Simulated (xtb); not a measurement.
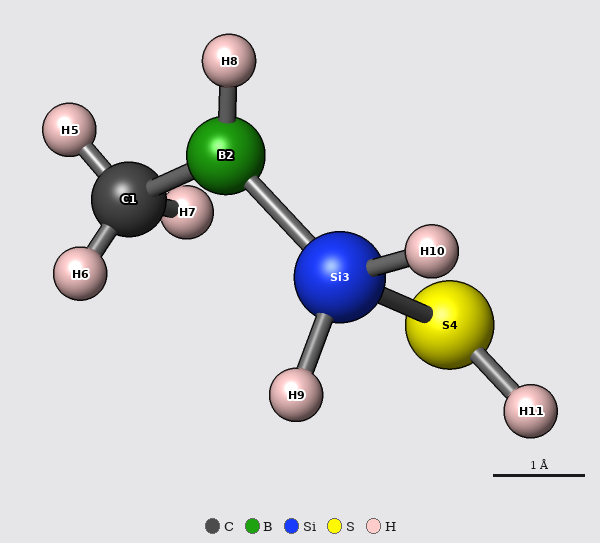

**Figure 1.** The input geometry (ball-and-stick view, seen at a tilt; atoms are numbered from 1 in the order of the input). Bond lengths as drawn: B–C 1.63 Å, B–H 1.13 Å, B–Si 1.95 Å, C–H 1.01 to 1.10 Å, H–S 1.43 Å, H–Si 1.40 to 1.47 Å and S–Si 2.19 Å.

Run report: CH₇BSSi, geometry relaxation (part 1 of 2)

System: CH₇BSSi, SMILES CB[SiH2]S.
Method: GFN-FF (xtb 6.7.1).

Input file (input.xyz)
```
11
CH7BSSi
C     -1.105960     1.457850    -0.132900
B      0.295790     0.844860    -0.686300
Si     1.024000    -0.707150     0.252930
S     -0.466010    -2.274550    -0.082270
H     -1.395900     2.306560    -0.664210
H     -1.086920     1.674750     0.857150
H     -1.842860     0.689350    -0.425520
H      0.896240     1.280400    -1.543010
H      1.209110    -0.687720     1.712760
H      2.191960    -1.377360    -0.144130
H      0.166760    -3.357770     0.610010
```

Hardware: 1 thread of Intel Xeon @ 2.70GHz, 189 GiB of memory available, shared host.

Launch command:
```bash
xtb input.xyz -c 0 --gff --opt crude | tee run.log
```

Log
```
* xtb version 6.7.1
   ID    Z sym.   atoms
    1    6 C      1
    2    5 B      2
    3   14 Si     3
    4   16 S      4
    5    1 H      5-11

           -------------------------------------------------
          |                Calculation Setup                |
           -------------------------------------------------

          program call               : xtb input.xyz -c 0 --gff --opt crude
          coordinate file            : input.xyz
          omp threads                :                     1

          ==================== Thresholds ====================
          CN  :   150.00000
          rep :   500.00000
          disp:  2500.00000
          HB1 :   250.00000
          HB2 :   450.00000

          Pauling EN used:
          Z : 1  EN :  2.20
          Z : 5  EN :  2.04
          Z : 6  EN :  2.55
          Z :14  EN :  1.90
          Z :16  EN :  2.58
          electric field strengths (au): 0.000

           -------------------------------------------------
          |           Force Field Initialization            |
           -------------------------------------------------

          distances ...
          ----------------------------------------
          generating topology and atomic info file ...
          pair mat ...
          computing topology distances matrix with Floyd-Warshall algo ...
          making topology EEQ charges ...
          #fragments for EEQ constrain: 1
          ----------------------------------------
          generating topology and atomic info file ...
          pair mat ...
          computing topology distances matrix with Floyd-Warshall algo ...
          making topology EEQ charges ...
          #fragments for EEQ constrain: 1
          rings ...
          # BATM   52
          # H in HB   4

  atom   neighbors  erfCN metchar sp-hybrid imet pi  qest     coordinates
    1  C       4    3.48   0.00         3    0    0  -0.044   -2.089962    2.754937   -0.251145
    2  B       3    2.75   0.02         2    0    0  -0.110    0.558962    1.596554   -1.296919
    3  Si      4    3.46   0.03         3    0    0   0.117    1.935080   -1.336320    0.477968
    4  S       2    1.89   0.00         3    0    0  -0.173   -0.880631   -4.298277   -0.155468
    5  H       1    0.98   0.00         0    0    0   0.031   -2.637869    4.358767   -1.255175
    6  H       1    0.98   0.00         0    0    0   0.031   -2.053981    3.164819    1.619779
    7  H       1    0.97   0.01         0    0    0   0.031   -3.482501    1.302683   -0.804116
    8  H       1    0.97   0.01         0    0    0   0.051    1.693648    2.419605   -2.915866
    9  H       1    0.96   0.01         0    0    0   0.000    2.284887   -1.299602    3.236647
   10  H       1    0.97   0.00         0    0    0   0.000    4.142204   -2.602833   -0.272366
   11  H       1    0.96   0.01         0    0    0   0.065    0.315131   -6.345266    1.152752

          #atoms :   11
          #bonds :   10
          #angl  :   16
          #tors  :   15
          #nmol  :   1
          #optfrag :   1
           -------------------------------------------------
          |                   G F N - F F                   |
          |          A general generic force-field          |
          |                  Version 1.0.3                  |
           -------------------------------------------------
          Number of HB bonds (bound hydrogen)     24
          Number of HB bonds (unbound hydrogen)   0
          Number of XB bonds                      0

 E+G (total)                   0 d,  0 h,  0 min,  0.000 sec
 distance/D3 list               ...        0 min,  0.000 sec (  0.873%)
 non bonded repulsion           ...        0 min,  0.000 sec ( 16.331%)
 dCN                            ...        0 min,  0.000 sec (  4.293%)
 EEQ energy and q               ...        0 min,  0.000 sec ( 12.657%)
 D3                             ...        0 min,  0.000 sec ( 14.873%)
 EEQ gradient                   ...        0 min,  0.000 sec (  4.743%)
 bonds                          ...        0 min,  0.000 sec (  9.479%)
 bend and torsion               ...        0 min,  0.000 sec ( 13.242%)
 bonded ATM                     ...        0 min,  0.000 sec (  7.025%)
 HB/XB (incl list setup)        ...        0 min,  0.000 sec ( 12.012%)

         :::::::::::::::::::::::::::::::::::::::::::::::::::::
         ::                     SUMMARY                     ::
         :::::::::::::::::::::::::::::::::::::::::::::::::::::
         :: total energy              -1.152154218188 Eh    ::
         :: gradient norm              0.114808871460 Eh/a0 ::
         ::.................................................::
         :: bond energy               -1.199578400891 Eh    ::
         :: angle energy               0.008747260187 Eh    ::
         :: torsion energy             0.000306770519 Eh    ::
         :: repulsion energy           0.053542342435 Eh    ::
         :: electrostat energy        -0.009553151478 Eh    ::
         :: dispersion energy         -0.005392870386 Eh    ::
         :: HB energy                  0.000000000000 Eh    ::
         :: XB energy                  0.000000000000 Eh    ::
         :: bonded atm energy         -0.000226168574 Eh    ::
         :: external energy            0.000000000000 Eh    ::
         :: add. restraining           0.000000000000 Eh    ::
         :: total charge              -0.000000000000 e     ::
         :::::::::::::::::::::::::::::::::::::::::::::::::::::

      -----------------------------------------------------------
     |                   =====================                   |
     |                        A N C O P T                        |
     |                   =====================                   |
     |               Approximate Normal Coordinate               |
     |                Rational Function Optimizer                |
      -----------------------------------------------------------
      -----------------------------------------------------------
     |                   =====================                   |
     |                        A N C O P T                        |
     |                   =====================                   |
     |               Approximate Normal Coordinate               |
     |                Rational Function Optimizer                |
      -----------------------------------------------------------

          ...................................................
          :                      SETUP                      :
          :.................................................:
          :   optimization level             crude          :
          :   max. optcycles                   200          :
          :   ANC micro-cycles                  20          :
          :   degrees of freedom                27          :
          :.................................................:
          :   RF solver                   davidson          :
          :   write xtbopt.log                true          :
          :   linear?                        false          :
          :   energy convergence         0.5000000E-03 Eh   :
          :   grad. convergence          0.1000000E-01 Eh/α :
          :   maxmium RF displ.          1.0000000          :
          :   Hlow (freq-cutoff)         0.1000000E-01      :
          :   Hmax (freq-cutoff)         5.0000000          :
          :   S6 in model hess.         20.0000000          :
          ...................................................

generating ANC from exact Hessian ...
Using GFN-FF Lindh-Hessian
 Shifting diagonal of input Hessian by    9.9737202715069161E-003
 Lowest  eigenvalues of input Hessian
    0.000000    0.000000    0.000000    0.000000    0.000000    0.000000
    0.010000    0.010170    0.010613    0.011750    0.013990    0.017415
    0.020090    0.024344    0.036995    0.050718    0.062164    0.085904
 Highest eigenvalues
    0.672219    0.837636    0.995101    1.270783    1.543240    1.687438

........................................................................
.............................. CYCLE    1 ..............................
........................................................................
     iter. time                 ...        0 min,  0.000 sec
 * total energy  :    -1.1521542 Eh     change        0.0000000E+00 Eh
   gradient norm :     0.1148089 Eh/α   predicted     0.0000000E+00 (   0.00%)
   displ. norm   :     0.1856828 α      lambda       -0.1328491E-01
   maximum displ.:     0.0806627 α      in ANC's #5, #6, #21, ...

........................................................................
.............................. CYCLE    2 ..............................
........................................................................
     iter. time                 ...        0 min,  0.000 sec
 * total energy  :    -1.1616468 Eh     change       -0.9492561E-02 Eh
   gradient norm :     0.0507178 Eh/α   predicted    -0.6871473E-02 ( -27.61%)
   displ. norm   :     0.2256045 α      lambda       -0.5494623E-02
   maximum displ.:     0.1392141 α      in ANC's #5, #6, #21, ...

........................................................................
.............................. CYCLE    3 ..............................
........................................................................
     iter. time                 ...        0 min,  0.000 sec
 * total energy  :    -1.1648822 Eh     change       -0.3235421E-02 Eh
   gradient norm :     0.0104544 Eh/α   predicted    -0.2887140E-02 ( -10.76%)
   displ. norm   :     0.1830143 α      lambda       -0.7531096E-03
   maximum displ.:     0.1462643 α      in ANC's #5, #6, #9, ...

........................................................................
.............................. CYCLE    4 ..............................
........................................................................
     iter. time                 ...        0 min,  0.000 sec
 * total energy  :    -1.1654308 Eh     change       -0.5485898E-03 Eh
   gradient norm :     0.0076208 Eh/α   predicted    -0.3891660E-03 ( -29.06%)
   displ. norm   :     0.2033502 α      lambda       -0.5018925E-03
   maximum displ.:     0.1746867 α      in ANC's #5, #4, #6, ...

........................................................................
.............................. CYCLE    5 ..............................
........................................................................
     iter. time                 ...        0 min,  0.000 sec
 * total energy  :    -1.1657528 Eh     change       -0.3220001E-03 Eh
   gradient norm :     0.0070717 Eh/α   predicted    -0.2613241E-03 ( -18.84%)
   displ. norm   :     0.1223909 α      lambda       -0.2158799E-03
   maximum displ.:     0.0856528 α      in ANC's #5, #4, #15, ...

   *** GEOMETRY OPTIMIZATION CONVERGED AFTER 5 ITERATIONS ***
```

Time and hardware: the xtb run behind this (11 atoms in its input) took 0.03 s of wall time on one thread of Intel Xeon at 2.7 GHz. The machine was shared, so the time is rough.
